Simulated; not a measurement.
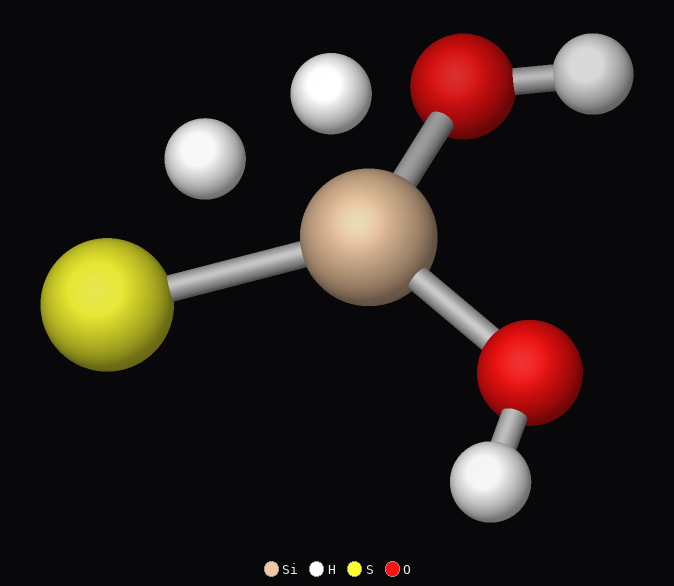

Geometry: start. Level of theory: RKS PBE0-D4/def2-SVP.

Question: Estimate the dipole moment.

Answer: 3.14 D.

Run time: the PBE0-D4/def2-SVP run behind this (8 atoms in its input) took 31 s (wall time) on 4 threads of Arm Neoverse V1. The host was shared, and the program was a development build.
